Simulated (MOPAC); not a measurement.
# Frequency calculation of CH$_{4}$AlBrO$_{2}$ (part 1 of 2)

The run: frequency calculation of CH$_{4}$AlBrO$_{2}$, SMILES C[O][Al]([OH])[Br]. Method and program: PM6-DH+, closed shell, dispersion DH+ (MOPAC 23.2.5).

The geometry was optimised with PM6-DH+.

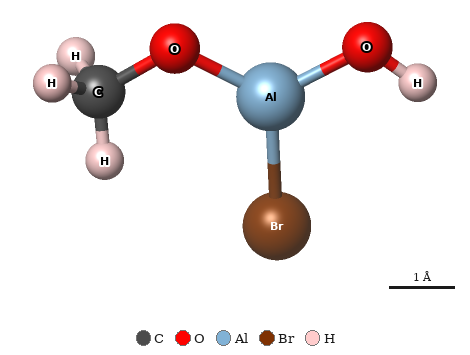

Fig. 1: The input geometry (ball-and-stick view, seen at a tilt). Sticks mark near contacts. Bond lengths as drawn: Al–Br 2.25 Å, Al–O 1.72 to 1.73 Å, C–H 1.10 Å, C–O 1.44 Å and H–O 0.99 Å.

Input file (job.mop):
```
PM6-DH+ THERMO(298,398,100) FORCE SINGLET THREADS=1 AUX(PRECISION=6)


C 0.238366 1 -1.284710 1 -0.918170 1
O 0.064526 1 -0.815954 1 0.436350 1
Al -0.140851 1 0.883191 1 0.600654 1
O -0.509778 1 1.569609 1 2.142272 1
Br 0.092009 1 2.302643 1 -1.129288 1
H 0.615840 1 -0.557368 1 -1.644738 1
H 0.971572 1 -2.098957 1 -0.810849 1
H -0.724796 1 -1.695420 1 -1.248681 1
H -0.562627 1 2.558929 1 2.109744 1
```

Hardware: 1 thread of Intel Xeon @ 2.90GHz (Ice Lake), 64 GiB of memory available, shared host.

Launched with:
```bash
mopac job.mop
```

The program's output:
```
MOPAC v23.2.5
PM6-DH+ CALCULATION RESULTS

 *  PM6-DH+    - CORRECT DISPERSION AND HYDROGEN BOND TERMS USING PM6-DH+
 *  SINGLET    - SPIN STATE DEFINED AS A SINGLET
 *  FORCE      - FORCE CALCULATION SPECIFIED
 *  THREADS=1  - MULTI-THREADING NOT USED
 *  AUX        - OUTPUT AUXILIARY INFORMATION
 *  THERMO     - THERMODYNAMIC QUANTITIES TO BE CALCULATED
PM6-DH+ THERMO(298,398,100) FORCE SINGLET THREADS=1 AUX(PRECISION=6)

   ATOM   CHEMICAL          X               Y               Z
  NUMBER   SYMBOL      (ANGSTROMS)     (ANGSTROMS)     (ANGSTROMS)

     1       C          0.23836600  *  -1.28471000  *  -0.91817000  *
     2       O          0.06452600  *  -0.81595400  *   0.43635000  *
     3      Al         -0.14085100  *   0.88319100  *   0.60065400  *
     4       O         -0.50977800  *   1.56960900  *   2.14227200  *
     5      Br          0.09200900  *   2.30264300  *  -1.12928800  *
     6       H          0.61584000  *  -0.55736800  *  -1.64473800  *
     7       H          0.97157200  *  -2.09895700  *  -0.81084900  *
     8       H         -0.72479600  *  -1.69542000  *  -1.24868100  *
     9       H         -0.56262700  *   2.55892900  *   2.10974400  *

          CARTESIAN COORDINATES

    NO.       ATOM           X           Y           Z

     1         C          0.2384     -1.2847     -0.9182
     2         O          0.0645     -0.8160      0.4364
     3        Al         -0.1409      0.8832      0.6007
     4         O         -0.5098      1.5696      2.1423
     5        Br          0.0920      2.3026     -1.1293
     6         H          0.6158     -0.5574     -1.6447
     7         H          0.9716     -2.0990     -0.8108
     8         H         -0.7248     -1.6954     -1.2487
     9         H         -0.5626      2.5589      2.1097

 "Third-Generation Hydrogen-Bonding Corrections for Semiempirical QM Methods and Force Fields"

           Empirical Formula: C H4 O2 Al Br  =     9 atoms

      MOLECULAR POINT GROUP   :   C1

 SINGLET STATE CALCULATION

      RHF CALCULATION, NO. OF DOUBLY OCCUPIED LEVELS = 15

          *********************************************
          *                                           *
          *                 WARNING                   *
          *                                           *
          *********************************************

          Dispersion parameters missing for Aluminum

          *********************************************
          *                                           *
          *              END OF WARNING               *
          *                                           *
          *********************************************

          HEAT OF FORMATION =    -171.311641 KCALS/MOLE

          CARTESIAN COORDINATE DERIVATIVES

   NUMBER  ATOM         X            Y            Z

     1       C     -0.127959     0.118628     0.232183
     2       O      0.177350    -0.069331     0.249179
     3      Al      0.003659     0.077414     0.080001
     4       O     -0.005973     0.017825     0.018058
     5      Br      0.057620     0.002629    -0.304155
     6       H     -0.045943     0.144238     0.293450
     7       H     -0.005557     0.090396    -0.372323
     8       H     -0.080342    -0.398283    -0.109622
     9       H      0.027142     0.016489    -0.086772

 DIPOLE           X         Y         Z       TOTAL
 POINT-CHG.    -1.583     0.030     0.038     1.583
 HYBRID         0.059     0.707    -0.060     0.712
 SUM           -1.523     0.737    -0.022     1.692

          GRADIENT NORM =   0.85623

          MOLECULAR WEIGHT =  154.93

          ROTATIONAL CONSTANTS IN CM(-1)

          A =    0.10140630   B =    0.05582237   C =    0.03627402

           PRINCIPAL MOMENTS OF INERTIA IN UNITS OF 10**(-40)*GRAM-CM**2

          A =      276.0455   B =      501.4612   C =      771.7025

          ORIENTATION OF MOLECULE IN FORCE CALCULATION

    NO.       ATOM         X         Y         Z

     1          C      -1.4572   -2.2442    0.1048
     2          O      -0.0133   -2.2442    0.1048
     3         Al       0.7172   -0.6877    0.1048
     4          O       2.4307   -0.5312    0.2572
     5         Br      -0.4729    1.2070   -0.1301
     6          H      -1.9481   -1.3463   -0.2852
     7          H      -1.7091   -3.1003   -0.5400
     8          H      -1.7846   -2.4467    1.1331
     9          H       2.7277    0.4129    0.2025

    FIRST DERIVATIVES WILL BE USED IN THE CALCULATION OF SECOND DERIVATIVES

          ESTIMATED TIME TO COMPLETE CALCULATION =        0.42 SECONDS

    FOR POINT-GROUP C1   THERE ARE   1 UNIQUE SYMMETRY FUNCTIONS.

 STEP:   1 TIME =     0.01 SECS, INTEGRAL =      0.01 TIME LEFT: 172799.98
 STEP:   2 TIME =     0.02 SECS, INTEGRAL =      0.02 TIME LEFT: 172799.97
 STEP:   3 TIME =     0.02 SECS, INTEGRAL =      0.04 TIME LEFT: 172799.95
 STEP:   4 TIME =     0.01 SECS, INTEGRAL =      0.05 TIME LEFT: 172799.94
 STEP:   5 TIME =     0.01 SECS, INTEGRAL =      0.06 TIME LEFT: 172799.93
 STEP:   6 TIME =     0.01 SECS, INTEGRAL =      0.07 TIME LEFT: 172799.93
 STEP:   7 TIME =     0.01 SECS, INTEGRAL =      0.07 TIME LEFT: 172799.92
 STEP:   8 TIME =     0.01 SECS, INTEGRAL =      0.08 TIME LEFT: 172799.91
 STEP:   9 TIME =     0.01 SECS, INTEGRAL =      0.09 TIME LEFT: 172799.90
 STEP:  10 TIME =     0.01 SECS, INTEGRAL =      0.10 TIME LEFT: 172799.89
 STEP:  11 TIME =     0.01 SECS, INTEGRAL =      0.11 TIME LEFT: 172799.89
 STEP:  12 TIME =     0.01 SECS, INTEGRAL =      0.12 TIME LEFT: 172799.88
 STEP:  13 TIME =     0.01 SECS, INTEGRAL =      0.13 TIME LEFT: 172799.86
 STEP:  14 TIME =     0.02 SECS, INTEGRAL =      0.14 TIME LEFT: 172799.85
 STEP:  15 TIME =     0.01 SECS, INTEGRAL =      0.16 TIME LEFT: 172799.84
 STEP:  16 TIME =     0.01 SECS, INTEGRAL =      0.16 TIME LEFT: 172799.83
 STEP:  17 TIME =     0.01 SECS, INTEGRAL =      0.17 TIME LEFT: 172799.82
 STEP:  18 TIME =     0.01 SECS, INTEGRAL =      0.18 TIME LEFT: 172799.81
 STEP:  19 TIME =     0.00 SECS, INTEGRAL =      0.18 TIME LEFT: 172799.81
 STEP:  20 TIME =     0.01 SECS, INTEGRAL =      0.19 TIME LEFT: 172799.80
 STEP:  21 TIME =     0.01 SECS, INTEGRAL =      0.20 TIME LEFT: 172799.79
 STEP:  22 TIME =     0.01 SECS, INTEGRAL =      0.21 TIME LEFT: 172799.79
 STEP:  23 TIME =     0.02 SECS, INTEGRAL =      0.22 TIME LEFT: 172799.77
 STEP:  24 TIME =     0.01 SECS, INTEGRAL =      0.23 TIME LEFT: 172799.76
 STEP:  25 TIME =     0.02 SECS, INTEGRAL =      0.25 TIME LEFT: 172799.74
 STEP:  26 TIME =     0.01 SECS, INTEGRAL =      0.26 TIME LEFT: 172799.73
 STEP:  27 TIME =     0.01 SECS, INTEGRAL =      0.27 TIME LEFT: 172799.73

(To convert to Hartree/Bohr^2, multiply by (10^(-21) x N x a0^2)/(4.184 x 627.51) =  0.0642)

           FORCE MATRIX IN MILLIDYNES/ANGSTROM

                  C  1       O  2      Al  3       O  4      Br  5       H  6
 ------------------------------------------------------------------------------
     C    1  10.951412
     O    2   3.946322   8.936693
    Al    3   0.778807   5.009822  10.299487
     O    4   0.085964   0.418028   4.822805   7.023888
    Br    5   0.066707   0.411565   2.428987   0.407358   3.042897
     H    6   3.411333   0.643952   0.210283   0.014103   0.042936   4.138304
     H    7   3.403500   0.798704   0.085602   0.018220   0.008892   0.436674
     H    8   3.407010   0.729250   0.101791   0.009738   0.008113   0.435893
     H    9   0.020717   0.078831   0.915761   3.138830   0.062841   0.003331

                  H  7       H  8       H  9
 ------------------------------------------
     H    7   4.189749
     H    8   0.434468   4.176283
     H    9   0.004422   0.002372   3.723978

          HEAT OF FORMATION =    -171.311641 KCALS/MOLE

          ZERO POINT ENERGY      32.266 KCAL/MOL

         NOTE: SYSTEM IS NOT A GROUND STATE, THEREFORE ZERO POINT
         ENERGY IS NOT MEANINGFULL. ZERO POINT ENERGY PRINTED
         DOES NOT INCLUDE THE  1 IMAGINARY FREQUENCIES

           NORMAL COORDINATE ANALYSIS (Total motion = 1 Angstrom)

   Root No.       1         2         3         4         5         6         7         8

                 1 A       2 A       3 A       4 A       5 A       6 A       7 A       8 A

                 -49.0      73.8     128.5     163.1     246.4     295.6     370.5     446.4

           1   -0.0003   -0.0038   -0.0213   -0.0544   -0.0017    0.0006   -0.0726    0.0766
           2    0.0256    0.0104    0.1372    0.0486   -0.0107    0.0013   -0.1074    0.0646
           3    0.0098   -0.1019   -0.0037   -0.0030   -0.0120    0.0054    0.0021   -0.0012
           4   -0.0000   -0.0034   -0.0200   -0.0481   -0.0035    0.0006   -0.0841    0.0657
           5    0.0011    0.0055    0.0535   -0.0279    0.0086   -0.0002    0.0967    0.0945
           6   -0.0321    0.1169   -0.0103   -0.0066   -0.1384   -0.0033   -0.0054    0.0034
           7    0.0061    0.0035    0.0610   -0.0067   -0.0169   -0.0023    0.0330   -0.1399
           8   -0.0002    0.0017    0.0165   -0.0501    0.0158    0.0015    0.0458    0.1588
           9   -0.0025    0.0195    0.0015   -0.0013    0.2247    0.0252   -0.0092   -0.0227
          10    0.0046    0.0117    0.0618   -0.0276    0.0147    0.0070    0.0411   -0.1485
          11    0.0006   -0.0008   -0.0243    0.1881   -0.0008   -0.0072    0.0195   -0.0184
          12    0.0095   -0.0690    0.0133   -0.0111   -0.1109   -0.0741    0.0047   -0.0132
          13   -0.0030   -0.0022   -0.0259    0.0300    0.0033    0.0002    0.0096    0.0499
          14   -0.0053   -0.0035   -0.0376   -0.0280   -0.0044   -0.0002   -0.0169   -0.0795
          15    0.0030    0.0059   -0.0007    0.0048   -0.0198   -0.0048    0.0025    0.0098
          16    0.0259    0.0550    0.0141   -0.0148   -0.0280   -0.0004   -0.1707    0.0237
          17   -0.0774   -0.0181    0.2032    0.0834   -0.0098    0.0017   -0.1778    0.0420
          18   -0.2622   -0.2407    0.1041    0.0260    0.0206    0.0073   -0.0257    0.0102
          19   -0.0114    0.0889   -0.0796   -0.1005   -0.0265   -0.0040    0.0703    0.0900
          20   -0.1542   -0.0384    0.2224    0.0810   -0.0004    0.0029   -0.1748    0.0674
          21    0.2519   -0.0731   -0.0931   -0.0275   -0.0181    0.0046    0.0329   -0.0113
          22   -0.0143   -0.1564   -0.0140   -0.0574    0.0578    0.0055   -0.0392    0.0800
          23    0.3245    0.0924    0.0447    0.0356   -0.0411   -0.0012   -0.1217    0.0393
          24    0.0626   -0.1343   -0.0193   -0.0066   -0.0009    0.0063    0.0093   -0.0034
          25    0.0042    0.0103    0.0862   -0.1795    0.0279   -0.0832    0.0441   -0.0065
          26    0.0012   -0.0015   -0.0312    0.2396   -0.0180    0.0750    0.0212   -0.0752
          27    0.0150   -0.0879    0.0164   -0.0217   -0.3460    0.8561    0.0188    0.0049

   Root No.       9        10        11        12        13        14        15        16

                 9 A      10 A      11 A      12 A      13 A      14 A      15 A      16 A

                 846.3     999.9    1080.0    1107.5    1123.2    1180.3    1246.0    1264.9

           1    0.0613    0.0431   -0.0075    0.1083    0.0886   -0.0258    0.0096    0.0011
           2    0.0277    0.0473   -0.0062   -0.0298    0.0013   -0.0646   -0.0190    0.0191
           3    0.0010   -0.0004   -0.0724    0.0019   -0.0074    0.0085   -0.0262   -0.0163
           4   -0.0026   -0.0035    0.0054   -0.0849   -0.0769    0.0403   -0.0035    0.0115
           5    0.1208    0.0524    0.0067   -0.0005   -0.0074    0.0648   -0.0068    0.0180
           6   -0.0014   -0.0005    0.0258    0.0009    0.0028   -0.0016   -0.0055   -0.0030
           7    0.0308   -0.1253   -0.0004   -0.0014   -0.0017   -0.0174    0.0003   -0.0043
           8   -0.0799   -0.0539   -0.0015    0.0147   -0.0149   -0.0270    0.0023   -0.0063
           9    0.0062   -0.0090    0.0026   -0.0013    0.0014   -0.0005    0.0003   -0.0004
          10   -0.0889    0.1716    0.0017    0.0219   -0.0272    0.0070    0.0003    0.0018
          11   -0.0182    0.0127   -0.0020   -0.0190    0.0447    0.0079   -0.0005    0.0011
          12   -0.0068    0.0156    0.0000    0.0039   -0.0065   -0.0000   -0.0000    0.0001
          13   -0.0023   -0.0003   -0.0000    0.0000   -0.0002   -0.0002    0.0000   -0.0001
          14    0.0036   -0.0002    0.0000   -0.0004    0.0007   -0.0001   -0.0001   -0.0001
          15   -0.0004   -0.0000   -0.0000    0.0000   -0.0000   -0.0000   -0.0000   -0.0000
          16   -0.0855   -0.1621   -0.1190    0.2036    0.0360    0.2295   -0.0567    0.1656
          17   -0.0548   -0.0722    0.0225    0.0452   -0.0072    0.0986    0.1241    0.1199
          18   -0.0033   -0.0057    0.1574   -0.0026    0.0160    0.0008    0.3695    0.0564
          19    0.2400    0.2457   -0.2355   -0.1650   -0.0172   -0.2156    0.1877   -0.1167
          20   -0.0422   -0.0420   -0.0647    0.0635   -0.0004    0.1117   -0.1075   -0.1906
          21    0.0028    0.0079    0.1382   -0.0180    0.0184   -0.1011    0.0491    0.3079
          22    0.0998    0.0958    0.3676   -0.0149    0.0629   -0.0721   -0.1982   -0.1616
          23   -0.0396   -0.0566    0.0666    0.0606    0.0022    0.1774    0.2645   -0.2745
          24    0.0063    0.0043    0.0945   -0.0084    0.0012    0.0267   -0.0218   -0.1139
          25   -0.1736    0.0133   -0.0266   -0.2769    0.5773    0.0933   -0.0060    0.0107
          26    0.0334    0.0329    0.0117    0.1319   -0.2576   -0.0453    0.0033   -0.0061
          27   -0.0193   -0.0004   -0.0049   -0.0384    0.0787    0.0136   -0.0001    0.0019

   Root No.      17        18        19        20        21

                17 A      18 A      19 A      20 A      21 A

                1372.9    2540.5    2659.7    2672.2    2753.0

           1   -0.0413   -0.0002    0.0099    0.0024    0.0200
           2   -0.0040   -0.0000   -0.0491   -0.0155    0.0077
           3   -0.0022   -0.0000    0.0159   -0.0521    0.0000
           4   -0.0213    0.0009   -0.0011   -0.0001    0.0040
           5   -0.0081    0.0010   -0.0018   -0.0008    0.0005
           6   -0.0008    0.0000    0.0004   -0.0019    0.0000
           7   -0.0012   -0.0057    0.0003    0.0001    0.0003
           8    0.0042   -0.0039    0.0004    0.0001    0.0003
           9   -0.0004   -0.0002   -0.0000   -0.0001   -0.0000
          10    0.0008   -0.0184    0.0000    0.0000   -0.0001
          11   -0.0002   -0.0465    0.0000    0.0000   -0.0002
          12    0.0001    0.0023    0.0000   -0.0000    0.0000
          13   -0.0000    0.0001    0.0000    0.0000    0.0000
          14   -0.0002   -0.0002   -0.0000    0.0000   -0.0000
          15    0.0000    0.0000    0.0000   -0.0000    0.0000
          16    0.3314    0.0002   -0.2423    0.0155   -0.1206
          17    0.1804    0.0001    0.4256   -0.0362    0.2327
          18   -0.0198   -0.0001   -0.1876   -0.0177   -0.0997
          19    0.2739    0.0012    0.0694    0.1128   -0.0872
          20   -0.0843    0.0029    0.1709    0.3315   -0.2783
          21   -0.0208    0.0023    0.1574    0.2270   -0.2114
          22    0.2460    0.0007    0.0627   -0.1583   -0.1000
          23   -0.0164    0.0000    0.0065   -0.1012   -0.0581
          24    0.0878   -0.0018   -0.1650    0.4440    0.3104
          25   -0.0027    0.4202   -0.0008   -0.0003    0.0006
          26    0.0020    0.8349   -0.0009   -0.0006    0.0020
          27   -0.0003   -0.0330    0.0000    0.0001   -0.0001

           MASS-WEIGHTED COORDINATE ANALYSIS (NORMAL COORDINATES)

   Root No.       1         2         3         4         5         6         7         8

                 1 A       2 A       3 A       4 A       5 A       6 A       7 A       8 A

                 -49.0      73.8     128.5     163.1     246.4     295.6     370.5     446.4

           1   -0.0021   -0.0173   -0.0845   -0.1866   -0.0041    0.0022   -0.2934    0.1629
           2    0.1601    0.0476    0.5445    0.1667   -0.0258    0.0047   -0.4341    0.1373
           3    0.0613   -0.4660   -0.0146   -0.0104   -0.0291    0.0201    0.0086   -0.0025
           4   -0.0001   -0.0180   -0.0914   -0.1905   -0.0097    0.0024   -0.3922    0.1613
           5    0.0080    0.0289    0.2451   -0.1102    0.0240   -0.0010    0.4510    0.2320
           6   -0.2317    0.6170   -0.0471   -0.0260   -0.3864   -0.0144   -0.0253    0.0084
           7    0.0571    0.0241    0.3631   -0.0345   -0.0611   -0.0128    0.1997   -0.4458
           8   -0.0018    0.0119    0.0984   -0.2575    0.0573    0.0082    0.2772    0.5061
           9   -0.0233    0.1335    0.0091   -0.0068    0.8150    0.1409   -0.0556   -0.0723
          10    0.0329    0.0616    0.2832   -0.1091    0.0410    0.0300    0.1918   -0.3643
          11    0.0042   -0.0044   -0.1111    0.7446   -0.0024   -0.0311    0.0909   -0.0452
          12    0.0684   -0.3638    0.0611   -0.0440   -0.3098   -0.3196    0.0221   -0.0325
          13   -0.0479   -0.0264   -0.2649    0.2658    0.0207    0.0021    0.1000    0.2738
          14   -0.0857   -0.0414   -0.3850   -0.2479   -0.0276   -0.0018   -0.1757   -0.4360
          15    0.0492    0.0695   -0.0069    0.0426   -0.1237   -0.0465    0.0258    0.0537
          16    0.0470    0.0729    0.0162   -0.0147   -0.0196   -0.0005   -0.1999    0.0146
          17   -0.1404   -0.0240    0.2336    0.0828   -0.0069    0.0018   -0.2082    0.0259
          18   -0.4753   -0.3188    0.1197    0.0258    0.0144    0.0079   -0.0301    0.0063
          19   -0.0207    0.1177   -0.0915   -0.0998   -0.0186   -0.0043    0.0823    0.0554
          20   -0.2796   -0.0509    0.2556    0.0805   -0.0003    0.0032   -0.2047    0.0415
          21    0.4566   -0.0967   -0.1071   -0.0273   -0.0127    0.0050    0.0385   -0.0070
          22   -0.0259   -0.2071   -0.0161   -0.0570    0.0405    0.0060   -0.0459    0.0493
          23    0.5882    0.1224    0.0514    0.0354   -0.0288   -0.0013   -0.1425    0.0242
          24    0.1135   -0.1778   -0.0222   -0.0066   -0.0006    0.0068    0.0109   -0.0021
          25    0.0076    0.0136    0.0991   -0.1783    0.0196   -0.0900    0.0516   -0.0040
          26    0.0021   -0.0019   -0.0358    0.2380   -0.0126    0.0811    0.0248   -0.0463
          27    0.0271   -0.1163    0.0189   -0.0216   -0.2425    0.9264    0.0221    0.0030

   Root No.       9        10        11        12        13        14        15        16

                 9 A      10 A      11 A      12 A      13 A      14 A      15 A      16 A

                 846.3     999.9    1080.0    1107.5    1123.2    1180.3    1246.0    1264.9
```

Cost: the MOPAC run behind this (9 atoms in its input) took 0.3 s on one thread of Intel Xeon Platinum 8375C (Ice Lake). The machine was shared, so the time is rough.
